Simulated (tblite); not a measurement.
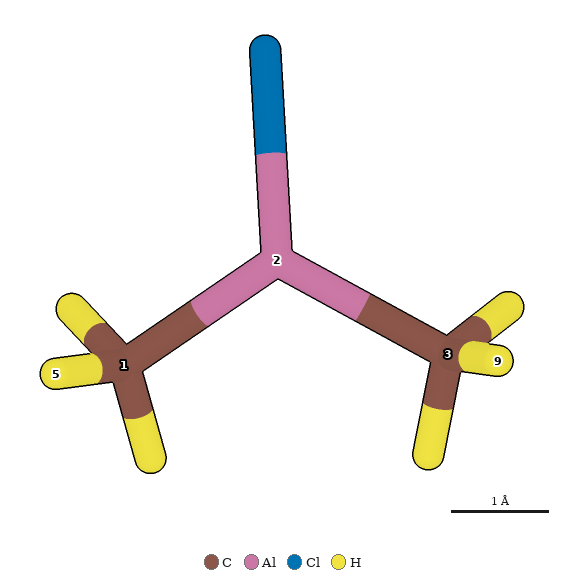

Figure 1. The starting structure (stick view, seen at a tilt; atoms are numbered from 1 in the order of the input). Sticks mark near contacts.

**Run report: C$_{2}$H$_{6}$AlCl, geometry relaxation (part 1 of 2)**

System: C$_{2}$H$_{6}$AlCl, SMILES [CH3][Al]([CH3])[Cl].
Method: GFN2-xTB geometry optimisation, gas phase (tblite 0.8.0).

The program's output
```
step      E/eV     max force
  0    -353.32253    2.002
  1    -353.48227    1.629
  2    -353.67648    1.254
  3    -353.71846    0.810
  4    -353.74988    0.454
  5    -353.76046    0.459
  6    -353.77185    0.371
  7    -353.77838    0.186
  8    -353.78387    0.234
  9    -353.78902    0.227
 10    -353.79455    0.204
 11    -353.80145    0.220
 12    -353.81020    0.250
 13    -353.81865    0.265
 14    -353.82448    0.170
 15    -353.82706    0.111
 16    -353.82877    0.139
 17    -353.83174    0.178
 18    -353.83511    0.188
 19    -353.83764    0.119
 20    -353.83905    0.094
 21    -353.84009    0.097
 22    -353.84120    0.117
 23    -353.84216    0.084
 24    -353.84266    0.042
 25    -353.84284    0.032
 26    -353.84297    0.040
 27    -353.84317    0.051
 28    -353.84342    0.047
 29    -353.84369    0.046
 30    -353.84394    0.052
 31    -353.84421    0.050
 32    -353.84464    0.080
 33    -353.84537    0.123
 34    -353.84642    0.139
 35    -353.84738    0.091
 36    -353.84781    0.040
 37    -353.84793    0.022
 38    -353.84798    0.026
 39    -353.84803    0.024
 40    -353.84807    0.019
 41    -353.84812    0.018
 42    -353.84815    0.021
 43    -353.84819    0.027
 44    -353.84823    0.024
 45    -353.84827    0.014
 46    -353.84829    0.009
```

Trajectory as extended XYZ (Å, eV, eV/Å), 46 of the 47 frames kept, from step=0 to step=46
```
10
Properties=species:S:1:pos:R:3:forces:R:3 step=0 energy=-353.32253
C    -1.6204   -0.4937    0.0659   -0.7860   0.5830  -0.1190
Al   -0.0728    0.7500    0.2629    0.1460   1.1220  -1.6520
C     1.7549   -0.1112    0.0551   -0.5790  -0.1430  -0.4570
Cl   -0.4112    2.8548   -0.3535    0.3120  -1.7220   0.8100
H    -2.2207   -0.5235    1.0092    0.2460  -0.4490  -0.7410
H    -1.3279   -1.4927   -0.3053   -0.2480   0.4090   0.5530
H    -2.3002   -0.0556   -0.7229    0.4850  -0.3610   0.7230
H     2.2434    0.3102   -0.8597   -0.0980  -0.2590   0.9060
H     2.3793   -0.0280    0.9397    0.4180   0.0720  -0.1770
H     1.5933   -1.2009   -0.1367    0.1050   0.7480   0.1540
10
Properties=species:S:1:pos:R:3:forces:R:3 step=1 energy=-353.48227
C    -1.6316   -0.4854    0.0642   -0.0910   0.3570  -0.0170
Al   -0.0707    0.7660    0.2393    0.0380   0.7640  -1.4380
C     1.7466   -0.1133    0.0486   -0.3570   0.1300   0.1210
Cl   -0.4067    2.8302   -0.3419    0.2780  -1.4430   0.6980
H    -2.2171   -0.5299    0.9986    0.0470  -0.3800  -0.4190
H    -1.3315   -1.4869   -0.2974   -0.2210   0.4290   0.5020
H    -2.2933   -0.0607   -0.7125    0.0840  -0.1400   0.3080
H     2.2420    0.3065   -0.8467    0.0370  -0.1410   0.5570
H     2.3853   -0.0270    0.9372    0.1610   0.0580  -0.3820
H     1.5948   -1.1902   -0.1345    0.0240   0.3670   0.0690
10
Properties=species:S:1:pos:R:3:forces:R:3 step=2 energy=-353.67648
C    -1.6439   -0.4630    0.0623    1.1200   0.0890   0.2730
Al   -0.0674    0.8125    0.1565    0.0330  -1.1620  -0.4700
C     1.7243   -0.1088    0.0494   -0.0950   0.5080   0.6260
Cl   -0.3908    2.7464   -0.3017    0.0060   0.3770   0.1300
H    -2.2124   -0.5519    0.9717   -0.3170  -0.1560   0.3450
H    -1.3442   -1.4630   -0.2687    0.0060   0.1310   0.2070
H    -2.2844   -0.0709   -0.6909   -0.7740   0.3300  -0.6410
H     2.2426    0.2973   -0.8119    0.3010   0.1310  -0.1710
H     2.3970   -0.0236    0.9179   -0.1130   0.0860  -0.2590
H     1.5970   -1.1657   -0.1297   -0.1660  -0.3330  -0.0400
10
Properties=species:S:1:pos:R:3:forces:R:3 step=3 energy=-353.71846
C    -1.6326   -0.4621    0.0652    0.3900   0.2060   0.0530
Al   -0.0668    0.7978    0.1539    0.0110  -0.6160  -0.5260
C     1.7233   -0.1040    0.0546   -0.0280   0.2240   0.2850
Cl   -0.3913    2.7538   -0.3016    0.0610   0.0180   0.2070
H    -2.2157   -0.5530    0.9759   -0.1460  -0.1230   0.1270
H    -1.3436   -1.4627   -0.2674    0.0240   0.0780   0.1880
H    -2.2925   -0.0673   -0.6980   -0.3560   0.1130  -0.1970
H     2.2457    0.2989   -0.8142    0.1980   0.0720  -0.0100
H     2.3961   -0.0227    0.9165   -0.0300   0.0980  -0.1430
H     1.5952   -1.1693   -0.1301   -0.1250  -0.0700   0.0150
10
Properties=species:S:1:pos:R:3:forces:R:3 step=4 energy=-353.74988
C    -1.6206   -0.4522    0.0676   -0.3330   0.0860  -0.0740
Al   -0.0652    0.7818    0.1259    0.0320  -0.3110  -0.3290
C     1.7178   -0.0959    0.0627    0.1330  -0.0740  -0.1210
Cl   -0.3876    2.7451   -0.2898    0.0560   0.0470   0.1580
H    -2.2198   -0.5603    0.9763    0.0390   0.0020  -0.0310
H    -1.3447   -1.4570   -0.2574    0.0740   0.0140   0.1010
H    -2.3034   -0.0647   -0.7024   -0.0470  -0.0310   0.0990
H     2.2520    0.2998   -0.8093    0.1040   0.0400   0.0590
H     2.3975   -0.0191    0.9100    0.0360   0.1170   0.0740
H     1.5916   -1.1681   -0.1289   -0.0940   0.1100   0.0630
10
Properties=species:S:1:pos:R:3:forces:R:3 step=5 energy=-353.76046
C    -1.6210   -0.4466    0.0677   -0.4460  -0.0400  -0.1000
Al   -0.0638    0.7707    0.1068    0.0190  -0.1270  -0.2070
C     1.7173   -0.0934    0.0643    0.1940  -0.1230  -0.1930
Cl   -0.3848    2.7406   -0.2814    0.0580   0.0390   0.1290
H    -2.2208   -0.5638    0.9754    0.0600   0.0610  -0.0240
H    -1.3442   -1.4536   -0.2507    0.0710   0.0020   0.0520
H    -2.3090   -0.0641   -0.7025   -0.0190  -0.0520   0.1210
H     2.2565    0.3006   -0.8055    0.0980   0.0330   0.0280
H     2.3990   -0.0156    0.9080    0.0290   0.1130   0.1330
H     1.5886   -1.1654   -0.1272   -0.0650   0.0920   0.0610
10
Properties=species:S:1:pos:R:3:forces:R:3 step=6 energy=-353.77185
C    -1.6289   -0.4419    0.0661   -0.3340  -0.1340  -0.0910
Al   -0.0620    0.7554    0.0802   -0.0200   0.0810  -0.0490
C     1.7209   -0.0923    0.0634    0.1950  -0.0860  -0.1640
Cl   -0.3801    2.7360   -0.2687    0.0630   0.0010   0.0930
H    -2.2213   -0.5666    0.9745    0.0250   0.1110   0.0440
H    -1.3425   -1.4492   -0.2419    0.0400  -0.0360  -0.0200
H    -2.3172   -0.0640   -0.7013   -0.0840  -0.0550   0.0540
H     2.2643    0.3025   -0.8011    0.1300   0.0210  -0.0510
H     2.4008   -0.0091    0.9080   -0.0100   0.0940   0.1480
H     1.5838   -1.1613   -0.1243   -0.0050   0.0020   0.0360
10
Properties=species:S:1:pos:R:3:forces:R:3 step=7 energy=-353.77838
C    -1.6387   -0.4419    0.0636   -0.1190  -0.1240  -0.0510
Al   -0.0614    0.7467    0.0642   -0.0420   0.1480   0.0340
C     1.7270   -0.0928    0.0604    0.1230  -0.0100  -0.0870
Cl   -0.3764    2.7343   -0.2598    0.0660  -0.0290   0.0740
H    -2.2214   -0.5659    0.9755   -0.0160   0.1170   0.0870
H    -1.3406   -1.4476   -0.2373   -0.0070  -0.0590  -0.0570
H    -2.3244   -0.0647   -0.7003   -0.1660  -0.0540  -0.0250
H     2.2716    0.3041   -0.8001    0.1610  -0.0010  -0.0940
H     2.4013   -0.0035    0.9107   -0.0490   0.0710   0.1050
H     1.5807   -1.1595   -0.1220    0.0500  -0.0580   0.0130
10
Properties=species:S:1:pos:R:3:forces:R:3 step=8 energy=-353.78387
C    -1.6490   -0.4443    0.0605    0.0750  -0.0620  -0.0090
Al   -0.0619    0.7417    0.0534   -0.0410   0.1300   0.0770
C     1.7347   -0.0936    0.0561    0.0210   0.0640  -0.0120
Cl   -0.3722    2.7338   -0.2517    0.0630  -0.0390   0.0610
H    -2.2219   -0.5626    0.9785   -0.0330   0.1000   0.0830
H    -1.3389   -1.4481   -0.2353   -0.0640  -0.0640  -0.0670
H    -2.3338   -0.0663   -0.7002   -0.2130  -0.0700  -0.0670
H     2.2810    0.3056   -0.8019    0.1740  -0.0370  -0.0900
H     2.4005    0.0025    0.9154   -0.0870   0.0470   0.0290
H     1.5793   -1.1595   -0.1199    0.1060  -0.0690  -0.0040
10
Properties=species:S:1:pos:R:3:forces:R:3 step=9 energy=-353.78902
C    -1.6580   -0.4478    0.0572    0.1760   0.0220   0.0120
Al   -0.0632    0.7394    0.0464   -0.0220   0.0580   0.0870
C     1.7425   -0.0935    0.0511   -0.0720   0.1050   0.0280
Cl   -0.3673    2.7337   -0.2436    0.0550  -0.0210   0.0520
H    -2.2227   -0.5570    0.9828   -0.0160   0.0730   0.0330
H    -1.3386   -1.4502   -0.2353   -0.1200  -0.0480  -0.0560
H    -2.3461   -0.0696   -0.7010   -0.1950  -0.1040  -0.0520
H     2.2929    0.3061   -0.8054    0.1560  -0.0810  -0.0410
H     2.3979    0.0090    0.9207   -0.1150   0.0270  -0.0520
H     1.5803   -1.1607   -0.1180    0.1530  -0.0300  -0.0120
10
Properties=species:S:1:pos:R:3:forces:R:3 step=10 energy=-353.79455
C    -1.6656   -0.4511    0.0536    0.1780   0.0990   0.0100
Al   -0.0648    0.7384    0.0410    0.0060  -0.0390   0.0730
C     1.7497   -0.0919    0.0456   -0.1340   0.1040   0.0260
Cl   -0.3610    2.7334   -0.2341    0.0420   0.0210   0.0440
H    -2.2234   -0.5495    0.9876    0.0260   0.0400  -0.0440
H    -1.3407   -1.4537   -0.2365   -0.1670  -0.0170  -0.0270
H    -2.3624   -0.0756   -0.7021   -0.1200  -0.1430   0.0080
H     2.3085    0.3048   -0.8097    0.1100  -0.1200   0.0370
H     2.3929    0.0164    0.9257   -0.1250   0.0180  -0.1130
H     1.5846   -1.1620   -0.1161    0.1850   0.0360  -0.0140
10
Properties=species:S:1:pos:R:3:forces:R:3 step=11 energy=-353.80145
C    -1.6726   -0.4533    0.0490    0.1000   0.1450  -0.0100
Al   -0.0667    0.7371    0.0350    0.0310  -0.1300   0.0400
C     1.7559   -0.0882    0.0386   -0.1520   0.0620  -0.0080
Cl   -0.3521    2.7328   -0.2208    0.0260   0.0760   0.0380
H    -2.2234   -0.5393    0.9923    0.0830   0.0070  -0.1230
H    -1.3469   -1.4580   -0.2383   -0.1970   0.0240   0.0130
H    -2.3847   -0.0862   -0.7028   -0.0040  -0.1680   0.0850
H     2.3301    0.3006   -0.8138    0.0380  -0.1410   0.1220
H     2.3843    0.0262    0.9297   -0.1180   0.0210  -0.1410
H     1.5938   -1.1624   -0.1140    0.1940   0.1030  -0.0160
10
Properties=species:S:1:pos:R:3:forces:R:3 step=12 energy=-353.81020
C    -1.6797   -0.4534    0.0428   -0.0320   0.1380  -0.0430
Al   -0.0685    0.7336    0.0262    0.0420  -0.1750  -0.0100
C     1.7609   -0.0819    0.0294   -0.1130  -0.0180  -0.0620
Cl   -0.3395    2.7321   -0.2018    0.0100   0.1230   0.0340
H    -2.2218   -0.5262    0.9957    0.1390  -0.0200  -0.1720
H    -1.3591   -1.4625   -0.2398   -0.1960   0.0570   0.0550
H    -2.4142   -0.1035   -0.7019    0.1290  -0.1540   0.1490
H     2.3592    0.2923   -0.8162   -0.0550  -0.1270   0.1890
H     2.3708    0.0397    0.9320   -0.0940   0.0420  -0.1220
H     1.6097   -1.1609   -0.1114    0.1690   0.1360  -0.0190
10
Properties=species:S:1:pos:R:3:forces:R:3 step=13 energy=-353.81865
C    -1.6858   -0.4510    0.0363   -0.1330   0.0700  -0.0700
Al   -0.0697    0.7280    0.0155    0.0300  -0.1330  -0.0540
C     1.7631   -0.0754    0.0201   -0.0360  -0.0970  -0.0970
Cl   -0.3266    2.7318   -0.1816    0.0010   0.1220   0.0340
H    -2.2180   -0.5143    0.9959    0.1560  -0.0240  -0.1440
H    -1.3754   -1.4653   -0.2396   -0.1520   0.0530   0.0740
H    -2.4415   -0.1230   -0.6988    0.2020  -0.0880   0.1480
H     2.3871    0.2817   -0.8147   -0.1210  -0.0680   0.1840
H     2.3559    0.0539    0.9312   -0.0620   0.0720  -0.0520
H     1.6286   -1.1572   -0.1094    0.1140   0.0940  -0.0230
10
Properties=species:S:1:pos:R:3:forces:R:3 step=14 energy=-353.82448
C    -1.6901   -0.4476    0.0311   -0.1150  -0.0100  -0.0610
Al   -0.0699    0.7223    0.0056    0.0030  -0.0380  -0.0710
C     1.7630   -0.0719    0.0134    0.0110  -0.1230  -0.0710
Cl   -0.3177    2.7322   -0.1667    0.0020   0.0770   0.0340
H    -2.2128   -0.5075    0.9934    0.1260  -0.0050  -0.0490
H    -1.3896   -1.4656   -0.2373   -0.0880   0.0040   0.0600
H    -2.4566   -0.1373   -0.6947    0.1570   0.0030   0.0650
H     2.4034    0.2734   -0.8098   -0.1140   0.0090   0.0950
H     2.3446    0.0647    0.9288   -0.0440   0.0930   0.0240
H     1.6435   -1.1534   -0.1087    0.0610  -0.0110  -0.0250
10
Properties=species:S:1:pos:R:3:forces:R:3 step=15 energy=-353.82706
C    -1.6931   -0.4461    0.0279   -0.0200  -0.0440  -0.0230
Al   -0.0699    0.7186   -0.0014   -0.0140   0.0270  -0.0640
C     1.7628   -0.0722    0.0098    0.0050  -0.0920  -0.0060
Cl   -0.3136    2.7332   -0.1590    0.0070   0.0290   0.0320
H    -2.2084   -0.5049    0.9915    0.0850   0.0160   0.0270
H    -1.3975   -1.4653   -0.2347   -0.0480  -0.0470   0.0340
H    -2.4609   -0.1431   -0.6922    0.0640   0.0610  -0.0260
H     2.4087    0.2700   -0.8058   -0.0720   0.0550   0.0060
H     2.3388    0.0713    0.9277   -0.0490   0.0890   0.0450
H     1.6509   -1.1521   -0.1088    0.0400  -0.0950  -0.0250
10
Properties=species:S:1:pos:R:3:forces:R:3 step=16 energy=-353.82877
C    -1.6955   -0.4460    0.0255    0.0590  -0.0500   0.0060
Al   -0.0703    0.7164   -0.0075   -0.0180   0.0550  -0.0530
C     1.7631   -0.0740    0.0075   -0.0100  -0.0530   0.0410
Cl   -0.3106    2.7343   -0.1532    0.0100  -0.0070   0.0290
H    -2.2042   -0.5027    0.9911    0.0540   0.0310   0.0670
H    -1.4034   -1.4662   -0.2325   -0.0260  -0.0780   0.0120
H    -2.4633   -0.1458   -0.6913   -0.0010   0.0890  -0.0770
H     2.4115    0.2690   -0.8035   -0.0450   0.0730  -0.0420
H     2.3341    0.0775    0.9280   -0.0610   0.0730   0.0360
H     1.6565   -1.1532   -0.1093    0.0380  -0.1320  -0.0190
10
Properties=species:S:1:pos:R:3:forces:R:3 step=17 energy=-353.83174
C    -1.6989   -0.4469    0.0211    0.1520  -0.0460   0.0340
Al   -0.0712    0.7139   -0.0183   -0.0120   0.0640  -0.0330
C     1.7634   -0.0783    0.0037   -0.0340   0.0100   0.0890
Cl   -0.3052    2.7367   -0.1424    0.0130  -0.0560   0.0230
H    -2.1953   -0.4977    0.9918    0.0080   0.0530   0.1020
H    -1.4145   -1.4699   -0.2287    0.0040  -0.1070  -0.0180
H    -2.4675   -0.1490   -0.6910   -0.0740   0.1110  -0.1180
H     2.4155    0.2685   -0.8004   -0.0170   0.0830  -0.0870
H     2.3240    0.0898    0.9294   -0.0810   0.0310   0.0060
H     1.6675   -1.1578   -0.1104    0.0400  -0.1430   0.0020
10
Properties=species:S:1:pos:R:3:forces:R:3 step=18 energy=-353.83511
C    -1.7006   -0.4490    0.0163    0.1800  -0.0360   0.0420
Al   -0.0724    0.7127   -0.0304    0.0050   0.0310  -0.0120
C     1.7626   -0.0844    0.0003   -0.0490   0.0600   0.0920
Cl   -0.2989    2.7394   -0.1300    0.0150  -0.0940   0.0140
H    -2.1835   -0.4906    0.9940   -0.0250   0.0750   0.0950
H    -1.4281   -1.4769   -0.2247    0.0310  -0.1040  -0.0420
H    -2.4717   -0.1506   -0.6924   -0.1000   0.1070  -0.1020
H     2.4180    0.2696   -0.7978   -0.0090   0.0750  -0.0960
H     2.3101    0.1051    0.9315   -0.0920  -0.0240  -0.0280
H     1.6822   -1.1661   -0.1119    0.0440  -0.0910   0.0370
10
Properties=species:S:1:pos:R:3:forces:R:3 step=19 energy=-353.83764
C    -1.6988   -0.4515    0.0135    0.1150  -0.0230   0.0210
Al   -0.0730    0.7133   -0.0375    0.0200  -0.0320   0.0000
C     1.7605   -0.0896   -0.0007   -0.0440   0.0670   0.0340
Cl   -0.2952    2.7406   -0.1225    0.0140  -0.0940   0.0080
H    -2.1740   -0.4845    0.9968   -0.0310   0.0820   0.0460
H    -1.4375   -1.4841   -0.2227    0.0390  -0.0620  -0.0450
H    -2.4724   -0.1485   -0.6946   -0.0580   0.0720  -0.0310
H     2.4160    0.2725   -0.7971   -0.0210   0.0520  -0.0670
H     2.2986    0.1153    0.9326   -0.0770  -0.0590  -0.0310
H     1.6937   -1.1743   -0.1128    0.0430  -0.0030   0.0640
10
Properties=species:S:1:pos:R:3:forces:R:3 step=20 energy=-353.83905
C    -1.6956   -0.4533    0.0129    0.0220  -0.0120  -0.0040
Al   -0.0729    0.7138   -0.0391    0.0190  -0.0730   0.0030
C     1.7583   -0.0915   -0.0003   -0.0260   0.0430  -0.0300
Cl   -0.2944    2.7397   -0.1209    0.0120  -0.0730   0.0060
H    -2.1703   -0.4809    0.9987   -0.0130   0.0730  -0.0060
H    -1.4401   -1.4886   -0.2229    0.0290  -0.0170  -0.0340
H    -2.4710   -0.1448   -0.6961    0.0060   0.0320   0.0350
H     2.4121    0.2754   -0.7980   -0.0360   0.0290  -0.0290
H     2.2929    0.1177    0.9328   -0.0490  -0.0570  -0.0090
H     1.6987   -1.1782   -0.1122    0.0370   0.0540   0.0670
10
Properties=species:S:1:pos:R:3:forces:R:3 step=21 energy=-353.84009
C    -1.6933   -0.4547    0.0126   -0.0510  -0.0060  -0.0170
Al   -0.0724    0.7125   -0.0402    0.0070  -0.0810   0.0040
C     1.7566   -0.0916   -0.0006    0.0000   0.0120  -0.0610
Cl   -0.2936    2.7374   -0.1196    0.0100  -0.0550   0.0040
H    -2.1685   -0.4771    0.9998    0.0080   0.0560  -0.0470
H    -1.4407   -1.4916   -0.2238    0.0110   0.0190  -0.0180
H    -2.4704   -0.1419   -0.6964    0.0540   0.0020   0.0750
H     2.4093    0.2779   -0.7993   -0.0420   0.0150  -0.0010
H     2.2885    0.1179    0.9328   -0.0260  -0.0380   0.0080
H     1.7023   -1.1794   -0.1103    0.0290   0.0750   0.0540
10
Properties=species:S:1:pos:R:3:forces:R:3 step=22 energy=-353.84120
C    -1.6919   -0.4563    0.0116   -0.0930  -0.0010  -0.0210
Al   -0.0719    0.7089   -0.0431   -0.0130  -0.0690   0.0080
C     1.7550   -0.0910   -0.0024    0.0290  -0.0180  -0.0620
Cl   -0.2915    2.7334   -0.1165    0.0070  -0.0390   0.0010
H    -2.1663   -0.4713    1.0004    0.0250   0.0320  -0.0690
H    -1.4421   -1.4946   -0.2248   -0.0100   0.0460  -0.0020
H    -2.4708   -0.1395   -0.6954    0.0790  -0.0190   0.0840
H     2.4073    0.2806   -0.8008   -0.0370   0.0070   0.0150
H     2.2824    0.1185    0.9329   -0.0030  -0.0070   0.0180
H     1.7076   -1.1794   -0.1070    0.0170   0.0670   0.0270
10
Properties=species:S:1:pos:R:3:forces:R:3 step=24 energy=-353.84266
C    -1.6942   -0.4585    0.0077   -0.0320   0.0070  -0.0030
Al   -0.0724    0.6988   -0.0531   -0.0200  -0.0200   0.0230
C     1.7549   -0.0904   -0.0082    0.0340  -0.0190   0.0050
Cl   -0.2847    2.7248   -0.1055    0.0020  -0.0310  -0.0080
H    -2.1598   -0.4587    0.9992    0.0090  -0.0020  -0.0240
H    -1.4495   -1.4983   -0.2247   -0.0290   0.0300   0.0080
H    -2.4748   -0.1393   -0.6912    0.0170  -0.0050   0.0090
H     2.4087    0.2842   -0.8020   -0.0020   0.0120   0.0040
H     2.2686    0.1249    0.9338    0.0180   0.0300   0.0050
H     1.7211   -1.1782   -0.1011    0.0040  -0.0010  -0.0180
10
Properties=species:S:1:pos:R:3:forces:R:3 step=25 energy=-353.84284
C    -1.6957   -0.4586    0.0067    0.0000   0.0080   0.0020
Al   -0.0730    0.6965   -0.0554   -0.0050  -0.0130   0.0250
C     1.7558   -0.0908   -0.0093    0.0170  -0.0040   0.0180
Cl   -0.2829    2.7230   -0.1026    0.0000  -0.0310  -0.0090
H    -2.1581   -0.4564    0.9987   -0.0060  -0.0030   0.0010
H    -1.4523   -1.4984   -0.2241   -0.0240   0.0090   0.0030
H    -2.4763   -0.1402   -0.6904   -0.0110   0.0080  -0.0160
H     2.4101    0.2846   -0.8019    0.0040   0.0150  -0.0030
H     2.2660    0.1277    0.9341    0.0180   0.0250  -0.0020
H     1.7242   -1.1782   -0.1007    0.0070  -0.0140  -0.0180
```

Cost: the GFN2-xTB geometry optimisation behind this (10 atoms in its input) took 0.21 s of wall time on one thread of Arm Neoverse V1. The host was shared with other jobs, which can slow a run.
